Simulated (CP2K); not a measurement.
**BLYP-D3(BJ)/DZVP-MOLOPT-SR-GTH (core potential) run of BGeH3Cl2 (SMILES Cl[B](Cl)[GeH3])**

Aim: the vertical singlet–triplet gap of BGeH3Cl2 at BLYP-D3(BJ)/DZVP-MOLOPT-SR-GTH (core potential), from 2 runs. 

Program for the calculation: CP2K 2026.2.

### 1 The system as given

The species is BGeH3Cl2 (7 atoms), meant as a singlet with charge 0. SMILES: `Cl[B](Cl)[GeH3]`. The shape is that of a PBE0-D4/def2-TZVP optimisation.

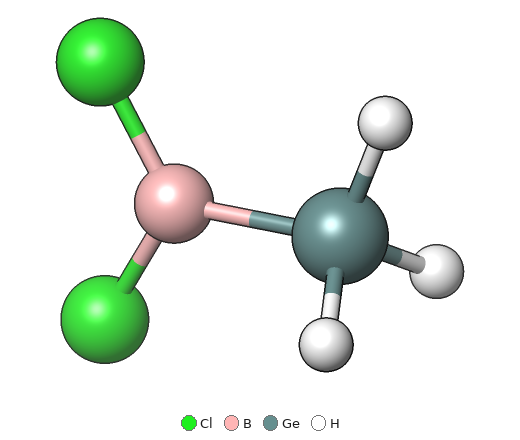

Viewed from a chosen angle; chlorine green, boron pink, germanium teal, hydrogen white.

### 2 A single-point energy at BLYP-D3(BJ)/DZVP-MOLOPT-SR-GTH (core potential)

The input, run.inp:

```
&GLOBAL
  PROJECT run
  RUN_TYPE ENERGY
  PRINT_LEVEL MEDIUM
&END GLOBAL

&FORCE_EVAL
  METHOD Quickstep
  &DFT
    BASIS_SET_FILE_NAME BASIS_MOLOPT
    POTENTIAL_FILE_NAME GTH_POTENTIALS
    # Quickstep
    &QS
      METHOD GPW
      EPS_DEFAULT 1.0E-10
    &END QS
    # plane-wave cutoff in Ry
    &MGRID
      CUTOFF 400
      REL_CUTOFF 50
      NGRIDS 4
    &END MGRID
    &POISSON
      PERIODIC NONE
      POISSON_SOLVER MULTIPOLE
    &END POISSON
    # SCF settings
    &SCF
      SCF_GUESS ATOMIC
      EPS_SCF 1.0E-06
      MAX_SCF 40
      &OT
        MINIMIZER DIIS
        PRECONDITIONER FULL_SINGLE_INVERSE
      &END OT
      &OUTER_SCF
        EPS_SCF 1.0E-06
        MAX_SCF 10
      &END OUTER_SCF
    &END SCF
    &XC
      &XC_FUNCTIONAL BLYP
      &END XC_FUNCTIONAL
      &VDW_POTENTIAL
        POTENTIAL_TYPE PAIR_POTENTIAL
        &PAIR_POTENTIAL
          TYPE DFTD3(BJ)
          PARAMETER_FILE_NAME dftd3.dat
          REFERENCE_FUNCTIONAL BLYP
          R_CUTOFF 15
        &END PAIR_POTENTIAL
      &END VDW_POTENTIAL
    &END XC
    &PRINT
      &MOMENTS
        PERIODIC F
        REFERENCE COM
        MAX_MOMENT 1
      &END MOMENTS
      &MO_CUBES
        NLUMO 3
        NHOMO -1
        WRITE_CUBE F
      &END MO_CUBES
      &HIRSHFELD OFF
      &END HIRSHFELD
    &END PRINT
  &END DFT
  &SUBSYS
    &CELL
      ABC 10 10.9 10.1
      PERIODIC NONE
    &END CELL
    &COORD
      UNIT bohr
      Cl     3.3060759    -2.6989069     2.2841120
      B      0.3900395    -1.9311111     0.9665949
      Cl    -2.0454396    -4.1419017     1.1427174
      Ge    -0.2326253     1.5089463    -0.7789451
      H     -1.0510657     1.0593805    -3.5305753
      H     -2.3925822     2.8994068     0.5795790
      H      2.1416266     3.1756848    -0.7496544
    &END COORD
    &TOPOLOGY
      &CENTER_COORDINATES
      &END CENTER_COORDINATES
    &END TOPOLOGY
    &KIND Cl
      BASIS_SET DZVP-MOLOPT-SR-GTH-q7
      POTENTIAL GTH-BLYP-q7
    &END KIND
    &KIND B
      BASIS_SET DZVP-MOLOPT-SR-GTH-q3
      POTENTIAL GTH-BLYP-q3
    &END KIND
    &KIND Ge
      BASIS_SET DZVP-MOLOPT-SR-GTH-q4
      POTENTIAL GTH-BLYP-q4
    &END KIND
    &KIND H
      BASIS_SET DZVP-MOLOPT-SR-GTH-q1
      POTENTIAL GTH-BLYP-q1
    &END KIND
  &END SUBSYS
&END FORCE_EVAL
```

On the command line:

```
OMP_NUM_THREADS=1 cp2k.psmp run.inp > run.out
```

Output, shortened:

```text
CP2K| version string:                                       CP2K version 2026.2
[...]
 GLOBAL| Method name                                                        CP2K
[...]
 GLOBAL| Run type                                                         ENERGY
[...]
 DFT| Spin restricted Kohn-Sham (RKS) calculation                            RKS
 DFT| Multiplicity                                                             1
[...]
 DFT| Charge                                                                   0
[...]
 FUNCTIONAL| BECKE88:
 FUNCTIONAL| LYP:
[...]
 QS| Method:                                                                 GPW
[...]
 QS| Density cutoff [a.u.]:                                                200.0
[...]
 QS| Relative density cutoff [a.u.]:                                        25.0
[...]
                             - Atoms:                                          7
[...]
                             - Spherical basis functions:                     67
[...]
 Number of electrons:                                                         24
[...]
     1 OT DIIS     0.80E-01    2.2     0.14897695       -37.0855280290 -3.71E+01
[...]
    28 OT DIIS     0.80E-01    2.6     0.00000088       -38.3838219805 -1.06E-10
  *** SCF run converged in    28 steps ***
[...]
  Overlap energy of the core charge distribution:               0.00000223294037
  Self energy of the core charge distribution:                -86.00416886654722
  Core Hamiltonian energy:                                     21.00079828866121
  Hartree energy:                                              35.60433828199629
  Exchange-correlation energy:                                 -8.96965172591029
  Dispersion energy:                                           -0.01514019160789
  Total energy:                                               -38.38382198046751
[...]
                     Mulliken Population Analysis
 #  Atom  Element  Kind  Atomic population                           Net charge
       1     Cl       1          7.045876                             -0.045876
       2     B        2          3.022883                             -0.022883
       3     Cl       1          7.051016                             -0.051016
       4     Ge       3          4.049120                             -0.049120
       5     H        4          0.942882                              0.057118
       6     H        4          0.943121                              0.056879
       7     H        4          0.945101                              0.054899
 # Total charge                             24.000000                 -0.000000
[...]
  Dipole moment [Debye]
    X= -0.5403702E-01 Y=  0.4355911E+00 Z= -0.2212748E+00  Total=      0.4915508
[...]
 HOMO - LUMO gap [eV] :    4.189304
 ENERGY| Total FORCE_EVAL ( QS ) energy [hartree]            -38.383821980467509
[...]
```

Run time: 78 s. Hardware: 1 thread of Intel Xeon at 2.70GHz, shared host; peak memory 0.93 GiB.

### 3 The triplet

The input, mol.inp:

```
&FORCE_EVAL
 METHOD QUICKSTEP
 &DFT
  BASIS_SET_FILE_NAME BASIS_MOLOPT
  POTENTIAL_FILE_NAME GTH_POTENTIALS
  MULTIPLICITY 3
  UKS T
  &QS
   METHOD GPW
   EPS_DEFAULT 1.0E-10
  &END
  &MGRID
   CUTOFF 400
   REL_CUTOFF 50
   NGRIDS 4
  &END
  &POISSON
   PERIODIC NONE
   POISSON_SOLVER MULTIPOLE
  &END
  &SCF
   SCF_GUESS ATOMIC
   EPS_SCF 1.0E-05
   MAX_SCF 40
   &OT
    MINIMIZER DIIS
    PRECONDITIONER FULL_ALL
   &END
   &OUTER_SCF
    EPS_SCF 1.0E-05
    MAX_SCF 2
   &END
  &END
  &XC
   &XC_FUNCTIONAL BLYP
   &END
   &VDW_POTENTIAL
    POTENTIAL_TYPE PAIR_POTENTIAL
    &PAIR_POTENTIAL
     TYPE DFTD3(BJ)
     PARAMETER_FILE_NAME dftd3.dat
     REFERENCE_FUNCTIONAL BLYP
     R_CUTOFF 15
    &END
   &END
  &END
  &PRINT
   &MOMENTS
    PERIODIC F
    REFERENCE COM
    MAX_MOMENT 1
   &END
   &MO_CUBES
    NLUMO 2
    NHOMO -1
    WRITE_CUBE F
   &END
   &HIRSHFELD OFF
   &END
  &END
 &END
 &SUBSYS
  &CELL
   ABC 10 10.9 10.1
   PERIODIC NONE
  &END
  &COORD
   SCALED T
   Cl   0.65078000   0.39242661   0.65232673
   B    0.49647000   0.42970183   0.58329703
   Cl   0.36759000   0.32237156   0.59252475
   Ge   0.46352000   0.59671101   0.49184158
   H    0.42021000   0.57488532   0.34767327
   H    0.34922000   0.66421560   0.56301980
   H    0.58916000   0.67762844   0.49337624
  &END
  &KIND Cl
   BASIS_SET DZVP-MOLOPT-SR-GTH-q7
   POTENTIAL GTH-BLYP-q7
  &END
  &KIND B
   BASIS_SET DZVP-MOLOPT-SR-GTH-q3
   POTENTIAL GTH-BLYP-q3
  &END
  &KIND Ge
   BASIS_SET DZVP-MOLOPT-SR-GTH-q4
   POTENTIAL GTH-BLYP-q4
  &END
  &KIND H
   BASIS_SET DZVP-MOLOPT-SR-GTH-q1
   POTENTIAL GTH-BLYP-q1
  &END
 &END
&END

&GLOBAL
 PROJECT_NAME mol
 RUN_TYPE ENERGY
 PRINT_LEVEL MEDIUM
&END
```

On the command line:

```
OMP_NUM_THREADS=1 cp2k.psmp mol.inp > mol.out
```

Output, shortened:

```text
CP2K| version string:                                       CP2K version 2026.2
[...]
 GLOBAL| Method name                                                        CP2K
[...]
 GLOBAL| Run type                                                         ENERGY
[...]
 DFT| Spin unrestricted (spin-polarized) Kohn-Sham calculation               UKS
 DFT| Multiplicity                                                             3
[...]
 DFT| Charge                                                                   0
[...]
 FUNCTIONAL| BECKE88:
 FUNCTIONAL| LYP:
[...]
 QS| Method:                                                                 GPW
[...]
 QS| Density cutoff [a.u.]:                                                200.0
[...]
 QS| Relative density cutoff [a.u.]:                                        25.0
[...]
                             - Atoms:                                          7
[...]
                             - Spherical basis functions:                     67
[...]
 Number of electrons:                                                         13
[...]
     1 OT DIIS     0.15E+00    4.7     0.10103820       -36.6605288632 -3.67E+01
[...]
    27 OT DIIS     0.15E+00    4.4     0.00000998       -38.2460969535 -6.93E-08
  *** SCF run converged in    27 steps ***
[...]
  Overlap energy of the core charge distribution:               0.00000223294078
  Self energy of the core charge distribution:                -86.00416886654722
  Core Hamiltonian energy:                                     21.11767208884507
  Hartree energy:                                              35.62586121945964
  Exchange-correlation energy:                                 -8.97032343657994
  Dispersion energy:                                           -0.01514019164107
  Total energy:                                               -38.24609695352274
[...]
  Dipole moment [Debye]
    X= -0.2675085E+00 Y=  0.1922240E+01 Z= -0.9599484E+00  Total=      2.1651950
[...]
 HOMO - LUMO gap [eV] :    0.804611
 ENERGY| Total FORCE_EVAL ( QS ) energy [hartree]            -38.246096953522738
[...]
```

It took 2.3 min on 1 thread of Intel Xeon at 2.70GHz, shared host; peak memory 1.2 GiB.

### 4 Results

Level: BLYP-D3(BJ)/DZVP-MOLOPT-SR-GTH (core potential).

| quantity | value |
| --- | --- |
| singlet: total energy | -38.38382 Eh |
| singlet: dipole moment | 0.49 D |
| singlet: HOMO energy | -6.65 eV |
| singlet: LUMO energy | -2.46 eV |
| singlet: HOMO–LUMO gap | 4.19 eV |
| singlet: dispersion energy | -39.75 kJ/mol |
| triplet: total energy | -38.24610 Eh |
| triplet: dipole moment | 2.17 D |
| triplet: HOMO energy (highest over α and β) | -2.90 eV |
| triplet: dispersion energy | -39.75 kJ/mol |
| triplet: ⟨S²⟩ | 2.005 |
| vertical energy of the triplet above the singlet | 3.748 eV |

What this shows: At this shape the triplet lies 3.75 eV (86 kcal/mol) above the singlet.
